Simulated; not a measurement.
Molecular dynamics, with input and output: C2H12N2O2Si2 (part 1 of 5)

The run: molecular dynamics of C2H12N2O2Si2. Method and program: RKS LDA/STO-3G.

It belongs to a series of runs on one base structure; here: dynamics from the start. Figures and captions count atoms from 1; the log counts them from 0 in places.

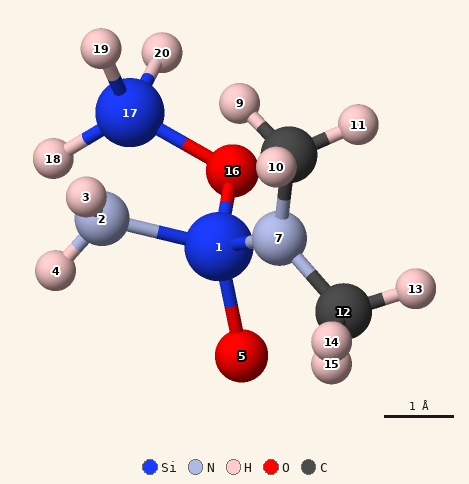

*The starting structure (ball-and-stick view, seen at a tilt; atoms are numbered from 1 in the order of the input).*

Key numbers:

```tsv
quantity	value
outcome	finished
mean temperature over the second half	1555 K
trajectory	300 steps, 300 fs
ensemble	nve
temperature in the input	3000.0 K
time step	1.0 fs
potential energy (last step)	−24651.5328 eV
mean-field energy (last step)	−24651.5328 eV
largest force (length of the vector) (last step)	6.240 eV/Å
hardware	1 thread of Arm Neoverse V2, 24 GiB of memory available, shared host
wall time	23 min
peak memory	0.12 GiB
```

So short a trajectory is not equilibrated.

Input file:
```yaml
crystal:
  periodic: [false, false, false]
  atoms:
    - { symbol: Si, position_ang: [-0.126088, 0.048174, 0.034268] }
    - { symbol: "N", position_ang: [-0.745899, -0.408159, 1.646884] }
    - { symbol: H, position_ang: [-1.507479, 0.214667, 2.017697] }
    - { symbol: H, position_ang: [-0.02199, -0.460317, 2.40694] }
    - { symbol: O, position_ang: [1.521637, 0.463344, -0.05508] }
    - { symbol: H, position_ang: [1.977978, -0.398309, -0.371394] }
    - { symbol: "N", position_ang: [-0.866144, 1.499911, -0.51619] }
    - { symbol: C, position_ang: [-2.303657, 1.669101, -0.728696] }
    - { symbol: H, position_ang: [-2.853434, 0.82788, -0.26658] }
    - { symbol: H, position_ang: [-2.676471, 2.61379, -0.276298] }
    - { symbol: H, position_ang: [-2.573268, 1.697251, -1.808894] }
    - { symbol: C, position_ang: [0.00511, 2.507239, -1.130325] }
    - { symbol: H, position_ang: [-0.189278, 2.633668, -2.217898] }
    - { symbol: H, position_ang: [-0.099946, 3.503055, -0.649814] }
    - { symbol: H, position_ang: [1.039676, 2.12326, -0.976147] }
    - { symbol: O, position_ang: [-0.497036, -1.431115, -0.656383] }
    - { symbol: Si, position_ang: [-1.272619, -2.405309, 0.566737] }
    - { symbol: H, position_ang: [-0.468142, -2.972568, 1.640442] }
    - { symbol: H, position_ang: [-2.619271, -2.068709, 1.006122] }
    - { symbol: H, position_ang: [-1.499682, -3.560455, -0.298092] }
basis:
  gaussian: { orbitals: STO-3G }
hamiltonian:
  xc: lda
md:
  timestep: 1.0
  n_steps: 300
  ensemble: nve
  temperature: 3000.0
  initial_velocities: maxwell_boltzmann
  seed: 401593
```

Launched with:
```bash
dft run input.yaml --threads 1 --pin off --max-ram 2048MiB --backend cpu --events-out ev --progress --plain --runs-dir out
```

The program's output:
```
Engine: dft, aarch64-unknown-linux-gnu
Functional definition: SPW92
  exchange = slater_x
  correlation = pw_c
879 factors; integrals over basis functions are off by at most 1.2e-5 eV
mean field evaluation 1: about -24650.0000 eV, gradient 4.2e1 eV
mean field evaluation 2: about -24643.8713 eV, gradient 6.3e1 eV
mean field evaluation 4: about -24655.3451 eV, gradient 4.3e0 eV
mean field evaluation 8: about -24655.2360 eV, gradient 8.6e-2 eV
mean field -24655.23600645 eV, -906.0632113178 hartree, gradient 4.6e-5 eV, S^2 0.000000; 0 other end points of the search recorded, 0 dependent functions left out
the calculation of the forces begins
reference -24655.23603738 eV, -906.0632124544 hartree; 41, 41 occupied and 19, 19 virtual orbitals, 879 factors
md step     0: t =     0.00 fs  T =  3000.0 K  F+E_penalty+E_count = -24655.23600645 eV  E_kin = 6.980040 eV  conserved = -24648.25596651 eV  (24 SCF iters)
these checks for a lower state are left out or cut short: starts, cluster_reference, orbital_swaps, neighbouring_geometries, increment
879 factors; integrals over basis functions are off by at most 1.2e-5 eV
mean field evaluation 16: about -24654.3732 eV, gradient 5.4e0 eV
mean field -24654.33111914 eV, -906.0299573226 hartree, gradient 1.3e-5 eV, S^2 0.000000; 0 other end points of the search recorded, 0 dependent functions left out
the calculation of the forces begins
reference -24654.33115004 eV, -906.0299584582 hartree; 41, 41 occupied and 19, 19 virtual orbitals, 879 factors
md step     1: t =     1.00 fs  T =  2636.1 K  F+E_penalty+E_count = -24654.33111914 eV  E_kin = 6.133324 eV  conserved = -24648.19779502 eV  (27 SCF iters)
[... from here on the SCF iterations and repeated set-up lines of each step are left out, up to the last step ...]
md step     2: t =     2.00 fs  T =  2017.9 K  F+E_penalty+E_count = -24652.74113982 eV  E_kin = 4.695012 eV  conserved = -24648.04612795 eV  (27 SCF iters)
md step     3: t =     3.00 fs  T =  1840.4 K  F+E_penalty+E_count = -24652.40939308 eV  E_kin = 4.281962 eV  conserved = -24648.12743151 eV  (27 SCF iters)
md step     4: t =     4.00 fs  T =  1835.8 K  F+E_penalty+E_count = -24652.45093801 eV  E_kin = 4.271270 eV  conserved = -24648.17966775 eV  (27 SCF iters)
md step     5: t =     5.00 fs  T =  1620.9 K  F+E_penalty+E_count = -24651.91776574 eV  E_kin = 3.771351 eV  conserved = -24648.14641517 eV  (27 SCF iters)
md step     6: t =     6.00 fs  T =  1294.5 K  F+E_penalty+E_count = -24651.13023362 eV  E_kin = 3.011995 eV  conserved = -24648.11823822 eV  (27 SCF iters)
md step     7: t =     7.00 fs  T =  1059.7 K  F+E_penalty+E_count = -24650.55509560 eV  E_kin = 2.465592 eV  conserved = -24648.08950346 eV  (28 SCF iters)
md step     8: t =     8.00 fs  T =  1095.8 K  F+E_penalty+E_count = -24650.64150811 eV  E_kin = 2.549497 eV  conserved = -24648.09201123 eV  (27 SCF iters)
md step     9: t =     9.00 fs  T =  1374.4 K  F+E_penalty+E_count = -24651.34067510 eV  E_kin = 3.197898 eV  conserved = -24648.14277697 eV  (27 SCF iters)
md step    10: t =    10.00 fs  T =  1622.2 K  F+E_penalty+E_count = -24651.95113737 eV  E_kin = 3.774311 eV  conserved = -24648.17682679 eV  (27 SCF iters)
md step    11: t =    11.00 fs  T =  1635.3 K  F+E_penalty+E_count = -24651.97514047 eV  E_kin = 3.804849 eV  conserved = -24648.17029145 eV  (27 SCF iters)
md step    12: t =    12.00 fs  T =  1544.9 K  F+E_penalty+E_count = -24651.67852565 eV  E_kin = 3.594486 eV  conserved = -24648.08403920 eV  (27 SCF iters)
md step    13: t =    13.00 fs  T =  1741.5 K  F+E_penalty+E_count = -24652.16835695 eV  E_kin = 4.051993 eV  conserved = -24648.11636443 eV  (27 SCF iters)
md step    14: t =    14.00 fs  T =  2075.9 K  F+E_penalty+E_count = -24653.02414962 eV  E_kin = 4.829858 eV  conserved = -24648.19429183 eV  (27 SCF iters)
md step    15: t =    15.00 fs  T =  2116.9 K  F+E_penalty+E_count = -24653.10083383 eV  E_kin = 4.925243 eV  conserved = -24648.17559115 eV  (27 SCF iters)
md step    16: t =    16.00 fs  T =  1877.5 K  F+E_penalty+E_count = -24652.50160507 eV  E_kin = 4.368369 eV  conserved = -24648.13323557 eV  (27 SCF iters)
md step    17: t =    17.00 fs  T =  1622.1 K  F+E_penalty+E_count = -24651.86466671 eV  E_kin = 3.774023 eV  conserved = -24648.09064402 eV  (27 SCF iters)
md step    18: t =    18.00 fs  T =  1596.6 K  F+E_penalty+E_count = -24651.80590802 eV  E_kin = 3.714754 eV  conserved = -24648.09115436 eV  (27 SCF iters)
md step    19: t =    19.00 fs  T =  1796.4 K  F+E_penalty+E_count = -24652.31077602 eV  E_kin = 4.179598 eV  conserved = -24648.13117825 eV  (28 SCF iters)
md step    20: t =    20.00 fs  T =  1976.2 K  F+E_penalty+E_count = -24652.77285834 eV  E_kin = 4.598063 eV  conserved = -24648.17479509 eV  (28 SCF iters)
md step    21: t =    21.00 fs  T =  1869.8 K  F+E_penalty+E_count = -24652.54516319 eV  E_kin = 4.350363 eV  conserved = -24648.19479986 eV  (28 SCF iters)
md step    22: t =    22.00 fs  T =  1482.9 K  F+E_penalty+E_count = -24651.55188560 eV  E_kin = 3.450129 eV  conserved = -24648.10175684 eV  (28 SCF iters)
md step    23: t =    23.00 fs  T =  1359.0 K  F+E_penalty+E_count = -24651.21111505 eV  E_kin = 3.162051 eV  conserved = -24648.04906425 eV  (28 SCF iters)
md step    24: t =    24.00 fs  T =  1724.1 K  F+E_penalty+E_count = -24652.17562692 eV  E_kin = 4.011341 eV  conserved = -24648.16428595 eV  (27 SCF iters)
md step    25: t =    25.00 fs  T =  2028.6 K  F+E_penalty+E_count = -24652.91511104 eV  E_kin = 4.719793 eV  conserved = -24648.19531760 eV  (27 SCF iters)
md step    26: t =    26.00 fs  T =  1986.8 K  F+E_penalty+E_count = -24652.77687333 eV  E_kin = 4.622620 eV  conserved = -24648.15425287 eV  (27 SCF iters)
md step    27: t =    27.00 fs  T =  1793.7 K  F+E_penalty+E_count = -24652.28336844 eV  E_kin = 4.173476 eV  conserved = -24648.10989281 eV  (27 SCF iters)
md step    28: t =    28.00 fs  T =  1692.9 K  F+E_penalty+E_count = -24652.05302587 eV  E_kin = 3.938941 eV  conserved = -24648.11408464 eV  (27 SCF iters)
md step    29: t =    29.00 fs  T =  1696.1 K  F+E_penalty+E_count = -24652.07281743 eV  E_kin = 3.946285 eV  conserved = -24648.12653246 eV  (27 SCF iters)
md step    30: t =    30.00 fs  T =  1721.1 K  F+E_penalty+E_count = -24652.13854618 eV  E_kin = 4.004474 eV  conserved = -24648.13407220 eV  (27 SCF iters)
md step    31: t =    31.00 fs  T =  1695.3 K  F+E_penalty+E_count = -24652.10079090 eV  E_kin = 3.944307 eV  conserved = -24648.15648430 eV  (27 SCF iters)
md step    32: t =    32.00 fs  T =  1544.3 K  F+E_penalty+E_count = -24651.73249002 eV  E_kin = 3.593076 eV  conserved = -24648.13941379 eV  (27 SCF iters)
md step    33: t =    33.00 fs  T =  1451.1 K  F+E_penalty+E_count = -24651.45028418 eV  E_kin = 3.376306 eV  conserved = -24648.07397846 eV  (27 SCF iters)
md step    34: t =    34.00 fs  T =  1681.1 K  F+E_penalty+E_count = -24652.06246503 eV  E_kin = 3.911482 eV  conserved = -24648.15098310 eV  (27 SCF iters)
md step    35: t =    35.00 fs  T =  1867.4 K  F+E_penalty+E_count = -24652.56799389 eV  E_kin = 4.344856 eV  conserved = -24648.22313815 eV  (27 SCF iters)
md step    36: t =    36.00 fs  T =  1640.2 K  F+E_penalty+E_count = -24651.96518951 eV  E_kin = 3.816316 eV  conserved = -24648.14887370 eV  (27 SCF iters)
md step    37: t =    37.00 fs  T =  1353.6 K  F+E_penalty+E_count = -24651.22562364 eV  E_kin = 3.149393 eV  conserved = -24648.07623089 eV  (27 SCF iters)
md step    38: t =    38.00 fs  T =  1393.4 K  F+E_penalty+E_count = -24651.35383708 eV  E_kin = 3.242104 eV  conserved = -24648.11173259 eV  (27 SCF iters)
md step    39: t =    39.00 fs  T =  1622.8 K  F+E_penalty+E_count = -24651.92117995 eV  E_kin = 3.775658 eV  conserved = -24648.14552179 eV  (27 SCF iters)
md step    40: t =    40.00 fs  T =  1805.5 K  F+E_penalty+E_count = -24652.35220469 eV  E_kin = 4.200769 eV  conserved = -24648.15143596 eV  (27 SCF iters)
md step    41: t =    41.00 fs  T =  1849.4 K  F+E_penalty+E_count = -24652.46652414 eV  E_kin = 4.303045 eV  conserved = -24648.16347958 eV  (27 SCF iters)
md step    42: t =    42.00 fs  T =  1714.3 K  F+E_penalty+E_count = -24652.13744533 eV  E_kin = 3.988597 eV  conserved = -24648.14884832 eV  (27 SCF iters)
md step    43: t =    43.00 fs  T =  1559.5 K  F+E_penalty+E_count = -24651.71310077 eV  E_kin = 3.628342 eV  conserved = -24648.08475857 eV  (27 SCF iters)
md step    44: t =    44.00 fs  T =  1695.9 K  F+E_penalty+E_count = -24652.05676745 eV  E_kin = 3.945757 eV  conserved = -24648.11101063 eV  (27 SCF iters)
md step    45: t =    45.00 fs  T =  1968.9 K  F+E_penalty+E_count = -24652.78002337 eV  E_kin = 4.580988 eV  conserved = -24648.19903546 eV  (27 SCF iters)
md step    46: t =    46.00 fs  T =  1936.6 K  F+E_penalty+E_count = -24652.68319041 eV  E_kin = 4.505815 eV  conserved = -24648.17737547 eV  (27 SCF iters)
md step    47: t =    47.00 fs  T =  1679.3 K  F+E_penalty+E_count = -24652.00870025 eV  E_kin = 3.907107 eV  conserved = -24648.10159305 eV  (27 SCF iters)
md step    48: t =    48.00 fs  T =  1554.4 K  F+E_penalty+E_count = -24651.73522651 eV  E_kin = 3.616674 eV  conserved = -24648.11855279 eV  (27 SCF iters)
md step    49: t =    49.00 fs  T =  1543.0 K  F+E_penalty+E_count = -24651.72964004 eV  E_kin = 3.590089 eV  conserved = -24648.13955104 eV  (27 SCF iters)
md step    50: t =    50.00 fs  T =  1525.8 K  F+E_penalty+E_count = -24651.67188901 eV  E_kin = 3.550009 eV  conserved = -24648.12188018 eV  (27 SCF iters)
md step    51: t =    51.00 fs  T =  1544.0 K  F+E_penalty+E_count = -24651.72171529 eV  E_kin = 3.592337 eV  conserved = -24648.12937809 eV  (27 SCF iters)
md step    52: t =    52.00 fs  T =  1558.4 K  F+E_penalty+E_count = -24651.78069013 eV  E_kin = 3.625906 eV  conserved = -24648.15478442 eV  (27 SCF iters)
md step    53: t =    53.00 fs  T =  1514.6 K  F+E_penalty+E_count = -24651.63746325 eV  E_kin = 3.523878 eV  conserved = -24648.11358516 eV  (27 SCF iters)
md step    54: t =    54.00 fs  T =  1635.8 K  F+E_penalty+E_count = -24651.90344139 eV  E_kin = 3.806075 eV  conserved = -24648.09736652 eV  (27 SCF iters)
md step    55: t =    55.00 fs  T =  1941.3 K  F+E_penalty+E_count = -24652.70679533 eV  E_kin = 4.516681 eV  conserved = -24648.19011410 eV  (27 SCF iters)
md step    56: t =    56.00 fs  T =  2001.8 K  F+E_penalty+E_count = -24652.84191187 eV  E_kin = 4.657499 eV  conserved = -24648.18441271 eV  (27 SCF iters)
md step    57: t =    57.00 fs  T =  1803.9 K  F+E_penalty+E_count = -24652.30451949 eV  E_kin = 4.197035 eV  conserved = -24648.10748452 eV  (27 SCF iters)
md step    58: t =    58.00 fs  T =  1689.2 K  F+E_penalty+E_count = -24652.04320688 eV  E_kin = 3.930295 eV  conserved = -24648.11291187 eV  (27 SCF iters)
md step    59: t =    59.00 fs  T =  1696.3 K  F+E_penalty+E_count = -24652.06906194 eV  E_kin = 3.946834 eV  conserved = -24648.12222779 eV  (27 SCF iters)
md step    60: t =    60.00 fs  T =  1751.2 K  F+E_penalty+E_count = -24652.19531996 eV  E_kin = 4.074453 eV  conserved = -24648.12086736 eV  (27 SCF iters)
md step    61: t =    61.00 fs  T =  1824.3 K  F+E_penalty+E_count = -24652.38313625 eV  E_kin = 4.244508 eV  conserved = -24648.13862868 eV  (27 SCF iters)
md step    62: t =    62.00 fs  T =  1816.6 K  F+E_penalty+E_count = -24652.38603619 eV  E_kin = 4.226684 eV  conserved = -24648.15935194 eV  (27 SCF iters)
md step    63: t =    63.00 fs  T =  1661.7 K  F+E_penalty+E_count = -24651.99703369 eV  E_kin = 3.866319 eV  conserved = -24648.13071497 eV  (26 SCF iters)
md step    64: t =    64.00 fs  T =  1552.9 K  F+E_penalty+E_count = -24651.70124950 eV  E_kin = 3.613044 eV  conserved = -24648.08820590 eV  (27 SCF iters)
md step    65: t =    65.00 fs  T =  1668.1 K  F+E_penalty+E_count = -24652.03051860 eV  E_kin = 3.881131 eV  conserved = -24648.14938746 eV  (27 SCF iters)
md step    66: t =    66.00 fs  T =  1745.8 K  F+E_penalty+E_count = -24652.23304438 eV  E_kin = 4.061882 eV  conserved = -24648.17116249 eV  (27 SCF iters)
md step    67: t =    67.00 fs  T =  1673.5 K  F+E_penalty+E_count = -24652.00798191 eV  E_kin = 3.893727 eV  conserved = -24648.11425537 eV  (27 SCF iters)
md step    68: t =    68.00 fs  T =  1646.0 K  F+E_penalty+E_count = -24651.96521618 eV  E_kin = 3.829770 eV  conserved = -24648.13544650 eV  (27 SCF iters)
md step    69: t =    69.00 fs  T =  1613.6 K  F+E_penalty+E_count = -24651.89269748 eV  E_kin = 3.754268 eV  conserved = -24648.13842943 eV  (28 SCF iters)
md step    70: t =    70.00 fs  T =  1539.3 K  F+E_penalty+E_count = -24651.70005586 eV  E_kin = 3.581544 eV  conserved = -24648.11851191 eV  (27 SCF iters)
md step    71: t =    71.00 fs  T =  1516.8 K  F+E_penalty+E_count = -24651.64429651 eV  E_kin = 3.529087 eV  conserved = -24648.11520988 eV  (27 SCF iters)
md step    72: t =    72.00 fs  T =  1573.9 K  F+E_penalty+E_count = -24651.78872490 eV  E_kin = 3.661915 eV  conserved = -24648.12680944 eV  (27 SCF iters)
md step    73: t =    73.00 fs  T =  1662.7 K  F+E_penalty+E_count = -24651.99611714 eV  E_kin = 3.868493 eV  conserved = -24648.12762421 eV  (27 SCF iters)
md step    74: t =    74.00 fs  T =  1767.2 K  F+E_penalty+E_count = -24652.24358170 eV  E_kin = 4.111667 eV  conserved = -24648.13191511 eV  (27 SCF iters)
md step    75: t =    75.00 fs  T =  1815.0 K  F+E_penalty+E_count = -24652.39908706 eV  E_kin = 4.222915 eV  conserved = -24648.17617157 eV  (27 SCF iters)
md step    76: t =    76.00 fs  T =  1613.6 K  F+E_penalty+E_count = -24651.92021223 eV  E_kin = 3.754276 eV  conserved = -24648.16593640 eV  (27 SCF iters)
md step    77: t =    77.00 fs  T =  1278.5 K  F+E_penalty+E_count = -24651.06304813 eV  E_kin = 2.974599 eV  conserved = -24648.08844944 eV  (27 SCF iters)
md step    78: t =    78.00 fs  T =  1171.2 K  F+E_penalty+E_count = -24650.83490904 eV  E_kin = 2.724896 eV  conserved = -24648.11001258 eV  (27 SCF iters)
md step    79: t =    79.00 fs  T =  1234.4 K  F+E_penalty+E_count = -24651.01858632 eV  E_kin = 2.872156 eV  conserved = -24648.14643056 eV  (28 SCF iters)
md step    80: t =    80.00 fs  T =  1247.6 K  F+E_penalty+E_count = -24651.03877865 eV  E_kin = 2.902742 eV  conserved = -24648.13603689 eV  (28 SCF iters)
md step    81: t =    81.00 fs  T =  1207.4 K  F+E_penalty+E_count = -24650.93204273 eV  E_kin = 2.809263 eV  conserved = -24648.12277994 eV  (28 SCF iters)
md step    82: t =    82.00 fs  T =  1184.0 K  F+E_penalty+E_count = -24650.87224196 eV  E_kin = 2.754752 eV  conserved = -24648.11748987 eV  (27 SCF iters)
md step    83: t =    83.00 fs  T =  1235.6 K  F+E_penalty+E_count = -24650.97821648 eV  E_kin = 2.874928 eV  conserved = -24648.10328896 eV  (27 SCF iters)
md step    84: t =    84.00 fs  T =  1449.1 K  F+E_penalty+E_count = -24651.47347476 eV  E_kin = 3.371618 eV  conserved = -24648.10185724 eV  (27 SCF iters)
md step    85: t =    85.00 fs  T =  1784.6 K  F+E_penalty+E_count = -24652.31469466 eV  E_kin = 4.152281 eV  conserved = -24648.16241337 eV  (28 SCF iters)
md step    86: t =    86.00 fs  T =  1943.1 K  F+E_penalty+E_count = -24652.70755691 eV  E_kin = 4.521053 eV  conserved = -24648.18650392 eV  (28 SCF iters)
md step    87: t =    87.00 fs  T =  1851.5 K  F+E_penalty+E_count = -24652.43167493 eV  E_kin = 4.307895 eV  conserved = -24648.12378005 eV  (28 SCF iters)
md step    88: t =    88.00 fs  T =  1781.1 K  F+E_penalty+E_count = -24652.27836954 eV  E_kin = 4.144043 eV  conserved = -24648.13432626 eV  (27 SCF iters)
md step    89: t =    89.00 fs  T =  1733.3 K  F+E_penalty+E_count = -24652.18611335 eV  E_kin = 4.032750 eV  conserved = -24648.15336294 eV  (27 SCF iters)
md step    90: t =    90.00 fs  T =  1608.3 K  F+E_penalty+E_count = -24651.87079404 eV  E_kin = 3.742115 eV  conserved = -24648.12867913 eV  (27 SCF iters)
md step    91: t =    91.00 fs  T =  1491.6 K  F+E_penalty+E_count = -24651.59064405 eV  E_kin = 3.470525 eV  conserved = -24648.12011940 eV  (27 SCF iters)
md step    92: t =    92.00 fs  T =  1429.2 K  F+E_penalty+E_count = -24651.45843310 eV  E_kin = 3.325257 eV  conserved = -24648.13317625 eV  (27 SCF iters)
md step    93: t =    93.00 fs  T =  1377.2 K  F+E_penalty+E_count = -24651.32934972 eV  E_kin = 3.204362 eV  conserved = -24648.12498816 eV  (27 SCF iters)
md step    94: t =    94.00 fs  T =  1384.9 K  F+E_penalty+E_count = -24651.33092846 eV  E_kin = 3.222300 eV  conserved = -24648.10862894 eV  (27 SCF iters)
md step    95: t =    95.00 fs  T =  1497.3 K  F+E_penalty+E_count = -24651.63439509 eV  E_kin = 3.483655 eV  conserved = -24648.15073973 eV  (27 SCF iters)
md step    96: t =    96.00 fs  T =  1510.3 K  F+E_penalty+E_count = -24651.69347076 eV  E_kin = 3.513891 eV  conserved = -24648.17957969 eV  (27 SCF iters)
md step    97: t =    97.00 fs  T =  1363.1 K  F+E_penalty+E_count = -24651.27575759 eV  E_kin = 3.171573 eV  conserved = -24648.10418479 eV  (28 SCF iters)
md step    98: t =    98.00 fs  T =  1410.6 K  F+E_penalty+E_count = -24651.38180261 eV  E_kin = 3.281956 eV  conserved = -24648.09984616 eV  (27 SCF iters)
md step    99: t =    99.00 fs  T =  1686.4 K  F+E_penalty+E_count = -24652.08656008 eV  E_kin = 3.923721 eV  conserved = -24648.16283889 eV  (27 SCF iters)
md step   100: t =   100.00 fs  T =  1850.2 K  F+E_penalty+E_count = -24652.47736136 eV  E_kin = 4.304826 eV  conserved = -24648.17253504 eV  (27 SCF iters)
md step   101: t =   101.00 fs  T =  1775.4 K  F+E_penalty+E_count = -24652.28224065 eV  E_kin = 4.130743 eV  conserved = -24648.15149786 eV  (27 SCF iters)
md step   102: t =   102.00 fs  T =  1570.1 K  F+E_penalty+E_count = -24651.77979156 eV  E_kin = 3.653204 eV  conserved = -24648.12658735 eV  (27 SCF iters)
md step   103: t =   103.00 fs  T =  1411.4 K  F+E_penalty+E_count = -24651.38202089 eV  E_kin = 3.283777 eV  conserved = -24648.09824381 eV  (26 SCF iters)
md step   104: t =   104.00 fs  T =  1467.1 K  F+E_penalty+E_count = -24651.51077422 eV  E_kin = 3.413398 eV  conserved = -24648.09737619 eV  (27 SCF iters)
md step   105: t =   105.00 fs  T =  1723.3 K  F+E_penalty+E_count = -24652.15332081 eV  E_kin = 4.009609 eV  conserved = -24648.14371167 eV  (27 SCF iters)
md step   106: t =   106.00 fs  T =  1922.0 K  F+E_penalty+E_count = -24652.65193983 eV  E_kin = 4.471866 eV  conserved = -24648.18007416 eV  (27 SCF iters)
md step   107: t =   107.00 fs  T =  1879.8 K  F+E_penalty+E_count = -24652.53090432 eV  E_kin = 4.373733 eV  conserved = -24648.15717094 eV  (27 SCF iters)
md step   108: t =   108.00 fs  T =  1685.4 K  F+E_penalty+E_count = -24652.06347576 eV  E_kin = 3.921461 eV  conserved = -24648.14201525 eV  (27 SCF iters)
md step   109: t =   109.00 fs  T =  1511.0 K  F+E_penalty+E_count = -24651.61673733 eV  E_kin = 3.515586 eV  conserved = -24648.10115131 eV  (27 SCF iters)
md step   110: t =   110.00 fs  T =  1501.3 K  F+E_penalty+E_count = -24651.62715015 eV  E_kin = 3.493044 eV  conserved = -24648.13410655 eV  (27 SCF iters)
md step   111: t =   111.00 fs  T =  1528.3 K  F+E_penalty+E_count = -24651.69748824 eV  E_kin = 3.555952 eV  conserved = -24648.14153585 eV  (27 SCF iters)
md step   112: t =   112.00 fs  T =  1504.3 K  F+E_penalty+E_count = -24651.62273327 eV  E_kin = 3.499962 eV  conserved = -24648.12277131 eV  (27 SCF iters)
md step   113: t =   113.00 fs  T =  1510.3 K  F+E_penalty+E_count = -24651.62804917 eV  E_kin = 3.513924 eV  conserved = -24648.11412502 eV  (27 SCF iters)
```
